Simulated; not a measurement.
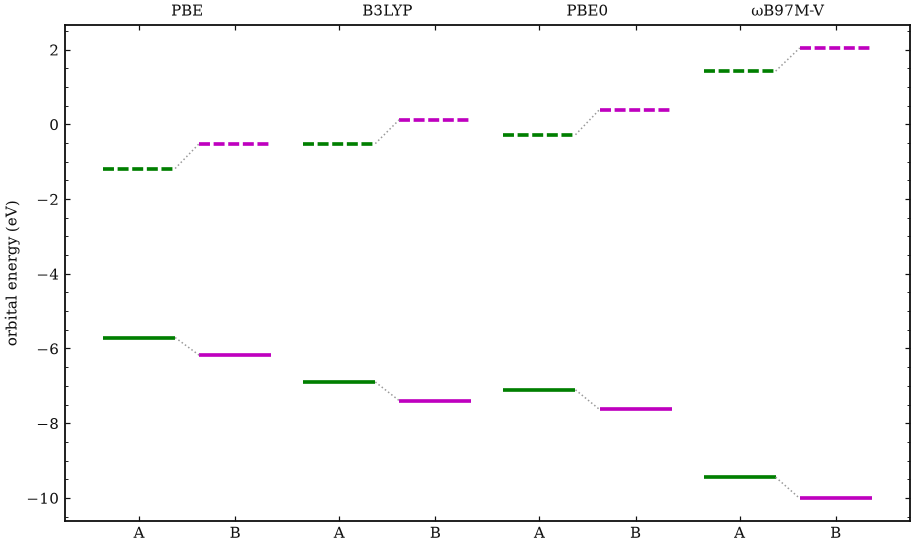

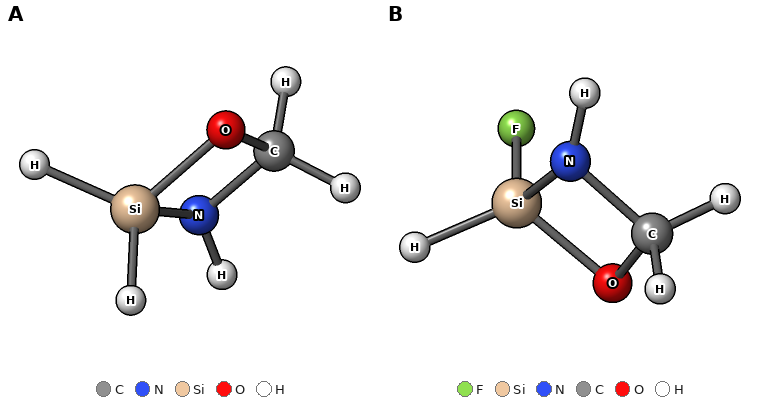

One change: A, CH₅NOSi (SMILES C1N[SiH2]O1), becomes B, CH₄FNOSi (SMILES F[Si@@H]1NCO1). H on Si is replaced by F. HOMO (solid) and LUMO (dashed) computed in def2-TZVPP at PBE0-D4/def2-TZVP geometries, both minima by their frequencies, gas phase. Empty levels above zero depend strongly on the basis.

Question: What does the change do to HOMO and LUMO?

Answer: PBE: the HOMO falls by 0.47 eV, the LUMO rises by 0.67 eV, and the separation goes from 4.52 to 5.66 eV. B3LYP: the HOMO falls by 0.50 eV, the LUMO rises by 0.64 eV, and the separation goes from 6.38 to 7.52 eV. PBE0: the HOMO falls by 0.52 eV, the LUMO rises by 0.67 eV, and the separation goes from 6.83 to 8.03 eV. ωB97M-V: the HOMO falls by 0.57 eV, the LUMO rises by 0.62 eV, and the separation goes from 10.87 to 12.05 eV.

Question: Do the functionals agree on the effect?

Answer: They agree on the direction for both levels; the HOMO shift lies between −0.57 and −0.47 eV and the LUMO shift between 0.62 and 0.67 eV, while the separations themselves differ by up to 6.4 eV between functionals.
